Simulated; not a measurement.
# Single-point calculation of AlGaAs₂

The run: single-point calculation of AlGaAs₂ (P-4m2, 4 atoms in the cell). Method and program: DFT, r2SCAN, plane waves, PAW, no spin polarisation.

The structure was built on a prototype by a generator; it need not be a known phase. The geometry comes from this level: r2SCAN. It belongs to a series of runs on one base structure; here: own cell. Figures and captions count atoms from 1; the log counts them from 0 in places.

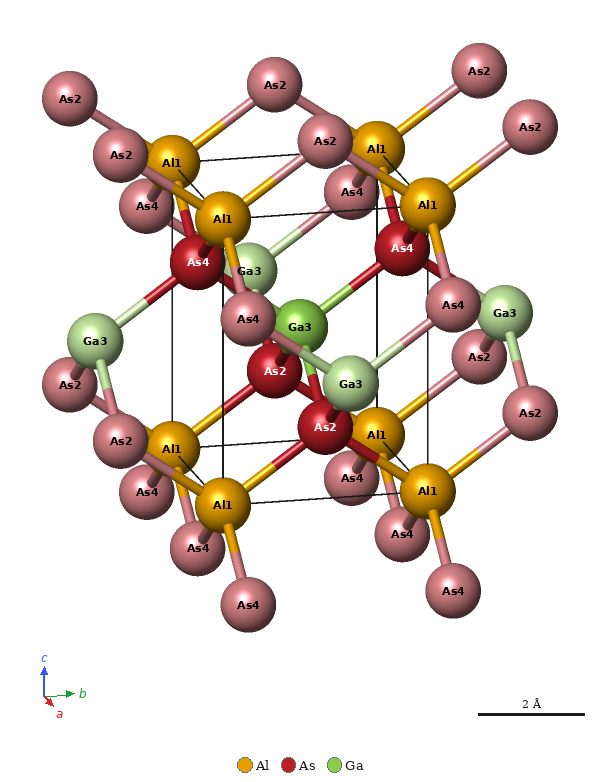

The structure as given in the input (ball-and-stick view of the cell of the calculation, seen slightly off an axis; neighbours outside the cell are drawn fainter; atoms are numbered from 1 in the order of the input). Near neighbours in the crystal (not all of them lie inside the picture): Al has 4 As at 2.45 Å; As has 2 Al at 2.45 Å and 2 Ga at 2.46 Å; Ga has 4 As at 2.46 Å.

Results in brief

```json
{"quantity": "outcome", "value": "converged"}
{"quantity": "space group (tolerance 0.01 Å)", "value": "P-4m2 (115)"}
{"quantity": "electrons treated", "value": "46"}
{"quantity": "free energy", "value": "−14061.9755 eV"}
{"quantity": "Fermi energy", "value": "6.933 eV"}
{"quantity": "gap on the k-point mesh", "value": "1.47 eV"}
{"quantity": "pressure", "value": "0.00 GPa"}
{"quantity": "largest force (length of the vector)", "value": "0.004 eV/Å"}
{"quantity": "hardware", "value": "2 threads of Arm Neoverse N1, 24 GiB of memory available, shared host"}
{"quantity": "wall time", "value": "17 s (CPU time 32 s)"}
{"quantity": "peak memory", "value": "0.49 GiB"}
```

Input
```yaml
crystal:
  lattice:
    - [4.0155116268, 0.0, 0.0]
    - [0.0, 4.0155116268, 0.0]
    - [0.0, 0.0, 5.6623033967]
  atoms:
    - { symbol: Al, position: [0.0, 0.0, 0.0] }
    - { symbol: As, position: [0.0, 0.5, 0.249271359] }
    - { symbol: Ga, position: [0.5, 0.5, 0.5] }
    - { symbol: As, position: [0.5, 0.0, 0.750728641] }
kpoints:
  mp_grid: { grid: [6, 6, 4] }
hamiltonian:
  xc: r2scan
scf:
  occupations: { method: fixed }
  n_extra_bands: 5
output:
  forces: true
  stress: true
  eigenvalues: true
```

Launched with:
```bash
dft run input.yaml --threads 2 --pin off --max-ram 2764MiB --backend cpu --events-out ev --progress --plain --runs-dir out
```

The program's output
```
scf.n_extra_bands = 5 over 23 filled bands (N_el = 46.0): the run solves 28 bands
Engine: dft, aarch64-unknown-linux-gnu
Pseudopotentials: kind: paw
Pseudopotential: Al, paw, valence charge 3, recommended cutoff 500 eV (meta_gga), Al.paw
Pseudopotential: As, paw, valence charge 15, recommended cutoff 500 eV (meta_gga), As.paw
Pseudopotential: Ga, paw, valence charge 13, recommended cutoff 500 eV (meta_gga), Ga.paw
Functional definition: r2SCAN
  parameter k0 = 0.174
  parameter k1 = 0.065
  parameter a1 = 4.9479
  exchange = r2scan_x(k0 = k0, k1 = k1, a1 = a1)
  correlation = r2scan_c
Crystal: 4 atoms, lattice volume = 91.301 Å³
Basis set: ecut = 500 eV, 2341 PW (Γ), exchange–correlation on 120×120×180 points (64 copies of the dense FFT grid, shifted against one another)
Bands: 28, of which v1, the nominal top of the filled ones, is band 23 counted from 1 (22 counted from 0)
Symmetry: 8 space group operations
Space group: P-4m2 (ITA 115), of the structure as read, at distance tolerance 4.5e-5 Å
k-points: 30 of 144 (time reversal used)
Non-local potential: Al, projectors of the file, l = 0: 2, l = 1: 2, l = 2: 1
Non-local potential: As, projectors of the file, l = 0: 2, l = 1: 2, l = 2: 3, l = 3: 1
Non-local potential: Ga, projectors of the file, l = 0: 2, l = 1: 2, l = 2: 3, l = 3: 1
PAW form: soft (Blöchl's): semilocal exchange-correlation on the pseudo side does not see the compensation charge
PAW frozen core: Al, regenerated for the run's functional (the file was generated under x = pbe(κ = 0.804, μ = 0.2195149727645171), c = pbe(β = 0.06672455060314922))
PAW frozen core: As, regenerated for the run's functional (the file was generated under x = pbe(κ = 0.804, μ = 0.2195149727645171), c = pbe(β = 0.06672455060314922))
PAW frozen core: Ga, regenerated for the run's functional (the file was generated under x = pbe(κ = 0.804, μ = 0.2195149727645171), c = pbe(β = 0.06672455060314922))
PAW one-centre angular grid: Al, 302 points (default); XC on 160 Gauss nodes
PAW one-centre angular grid: As, 590 points (default); XC on 160 Gauss nodes
PAW one-centre angular grid: Ga, 590 points (default); XC on 160 Gauss nodes
Initial density: superposition of atomic densities (neutral atoms: chi_scale 0, normalization atom), corrected by the library's trained network
Initial wavefunctions: pseudopotential atomic-orbital guess
Functional: x = r2scan, c = r2scan; τ floored in thin density (d = 2e-4 eV/Å³)
SCF iter   1: F=—  HF=-14061.946488 eV  |F-HF|=—  |Δ(HF+E_count)|=         —  Δρ=6.05e-3  dr2=2.11e-2  dr2_τ=1.32e-2  ethr=1.77e-3  ⟨swp⟩=5.0  Hψ=3086  notcnv=0  defer=84
preconditioner: auto → Resta (q_TF=auto, 2.434 Å⁻¹)  ε∞=3.2  [insulator: Δε(μ)=1.417 eV  Ē_g=13.355 eV  n_scr=20 (ndim 8)  ℏωp=19.8 eV  f_vac=0.039  ε∞_Penn≈3.2]
SCF iter   2: F=—  HF=-14061.976157 eV  |F-HF|=—  |Δ(HF+E_count)|=   2.97e-2  Δρ=2.05e-3  dr2=4.43e-3  dr2_τ=5.49e-5  ethr=4.59e-5  ⟨swp⟩=2.9  Hψ=1880  notcnv=0  defer=90
SCF iter   3: F=—  HF=-14061.975602 eV  |F-HF|=—  |Δ(HF+E_count)|=   5.55e-4  Δρ=1.52e-3  dr2=1.67e-3  dr2_τ=1.23e-5  ethr=9.64e-6  ⟨swp⟩=2.0  Hψ=1260  notcnv=0  defer=90
SCF iter   4: F=—  HF=-14061.975552 eV  |F-HF|=—  |Δ(HF+E_count)|=   4.94e-5  Δρ=2.42e-4  dr2=4.72e-5  dr2_τ=1.61e-6  ethr=3.64e-6  ⟨swp⟩=2.3  Hψ=1301  notcnv=0  defer=90
SCF iter   5: F=—  HF=-14061.975535 eV  |F-HF|=—  |Δ(HF+E_count)|=   1.68e-5  Δρ=1.22e-4  dr2=1.25e-5  dr2_τ=2.22e-7  ethr=1.03e-7  ⟨swp⟩=2.0  Hψ=1500  notcnv=0  defer=51
SCF iter   6: F=—  HF=-14061.975540 eV  |F-HF|=—  |Δ(HF+E_count)|=   4.37e-6  Δρ=3.43e-5  dr2=1.75e-6  dr2_τ=1.54e-8  ethr=2.73e-8  ⟨swp⟩=2.5  Hψ=1163  notcnv=0  defer=51
SCF iter   7: F=—  HF=-14061.975540 eV  |F-HF|=—  |Δ(HF+E_count)|=   5.17e-7  Δρ=9.72e-6  dr2=1.37e-7  dr2_τ=6.45e-10  ethr=3.80e-9  ⟨swp⟩=2.0  Hψ=1012  notcnv=0  defer=54
SCF iter   8: F=-14061.975540 eV  HF=-14061.975540 eV  |F-HF|=7.64e-10  |Δ(HF+E_count)|=   4.35e-8  Δρ=1.91e-6  dr2=4.90e-9  dr2_τ=7.35e-11  ethr=2.17e-10  ⟨swp⟩=9.3  Hψ=4054  notcnv=0
SCF 1 converged in 8 iterations: F = -14061.975540 eV  dr2 = 4.90e-9
  greatest PAW one-centre occupation: 0.999 electrons in one spin orbital (limit 2), on the As atom at site 1 (counted from 0), in its partial waves of l = 2
SCF converged after 8 iterations
Free energy (F): -14061.975540 eV
Harris-Foulkes:  -14061.975540 eV  (|F-HF|=7.64e-10)
Internal energy: -14061.975540 eV  (E = F + TS)
E sigma→0 (E₀):  -14061.975540 eV
Fermi energy:    6.933285 eV
--- Per-component energies (eV) ---
  E_band       = -619.226345
  E_kinetic    = 345.243369
  E_local      = -6338.705156  (includes V_loc(G=0)·N_el)
  E_nonlocal   = -902.840585
  E_hartree    = 3256.841352
  E_xc         = -247.676478
  E_vxc        = -259.357872  (∫ρ·V_xc dr)
  E_paw        = -6173.586597  (= ΣΔE_a)
  E_vpaw       = 9.713712  (= ΣTr[D̂ρ^β])
  E_aug_tail   = -0.000050  (compensation charges beyond the density's cutoff)
  E_vtau       = 13.038441  (kinetic-family band-sum trace: ∫τ·v_τ [+ j·A + Jᵃ·Aᵃ] dr)
  E_ewald      = -3997.623403
  E_core_change = -3.627993  (= ΣΔE_core)
  E_smearing   = -0.000000  (= −TS)
  E_closure    = 0.000000  (closes the sum)
  Σ components = -14061.975540   (vs F -14061.975540, Δ=0.00e0)
--- Forces (eV/Å), atoms counted from 1 ---
  atom   1  Al    -0.00000000     0.00000000     0.00000000
  atom   2  As     0.00000000     0.00000000     0.00431726
  atom   3  Ga     0.00000000     0.00000000     0.00000000
  atom   4  As     0.00000000     0.00000000    -0.00431726
  max |Σ_I F_I| component: 1.69e-17 eV/Å
--- Stress (GPa, compression-positive) ---
        0.005593       0.000000      -0.000000
        0.000000       0.005593       0.000000
       -0.000000       0.000000      -0.004789
  P = ⅓ Tr σ = 0.0021 GPa (0.021 kbar)
--- Band table (eV; the first three rows and the last of 30) ---
  k-point 0: bands = ["-28.4353", "-28.4353", "-28.4334", "-28.4330", "-28.4096", "-28.4096", "-28.4093", "-28.4083", "-28.4011", "-28.4009", "-8.1300", "-8.0494", "-8.0494", "-8.0028", "-7.9804", "-5.7717", "-3.4503", "0.7166", "4.4422", "4.4422", "6.9053", "6.9333", "6.9333", "8.4798", "8.7839", "9.5224", "11.3098", "11.3135"]
  k-point 1: bands = ["-28.4352", "-28.4352", "-28.4333", "-28.4330", "-28.4097", "-28.4097", "-28.4092", "-28.4084", "-28.4010", "-28.4009", "-8.1329", "-8.0496", "-8.0496", "-8.0023", "-7.9804", "-5.5449", "-3.9731", "1.5180", "4.6852", "4.6852", "5.3805", "6.3565", "6.3565", "8.8082", "9.7124", "10.3992", "10.7044", "12.2138"]
  k-point 2: bands = ["-28.4352", "-28.4352", "-28.4332", "-28.4332", "-28.4097", "-28.4097", "-28.4088", "-28.4088", "-28.4010", "-28.4010", "-8.1357", "-8.0499", "-8.0499", "-8.0017", "-7.9804", "-5.0326", "-4.7235", "2.8787", "3.7368", "5.2764", "5.2764", "5.4995", "5.4995", "9.3143", "9.7431", "10.8649", "10.9509", "13.8528"]
  k-point 29: bands = ["-28.4359", "-28.4355", "-28.4312", "-28.4312", "-28.4104", "-28.4098", "-28.4095", "-28.4095", "-28.3995", "-28.3995", "-8.1104", "-8.1104", "-8.0218", "-8.0021", "-7.9863", "-3.4145", "-3.4145", "0.4465", "1.5364", "3.4439", "3.6089", "3.8207", "3.8207", "11.8217", "11.8217", "12.1681", "12.8891", "13.0809"]
```

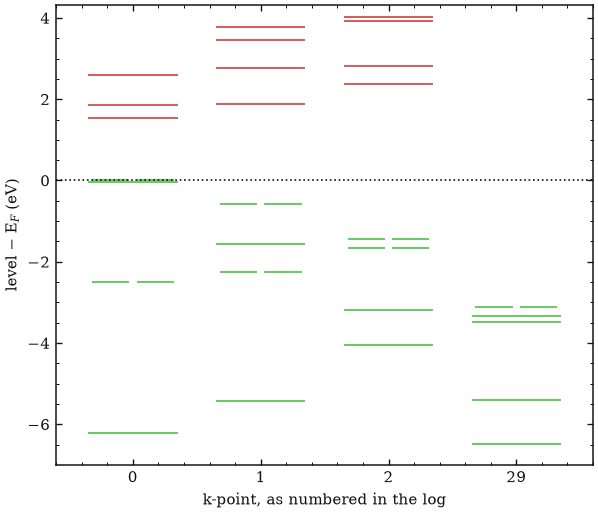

Kohn–Sham levels near the Fermi level (dotted) at the few k-points that the log prints; levels within 0.02 eV of each other stand side by side. Among these points the highest filled and lowest empty levels are 1.55 eV apart; the gap on the full mesh, 1.47 eV, has an edge at a point that isn't printed.
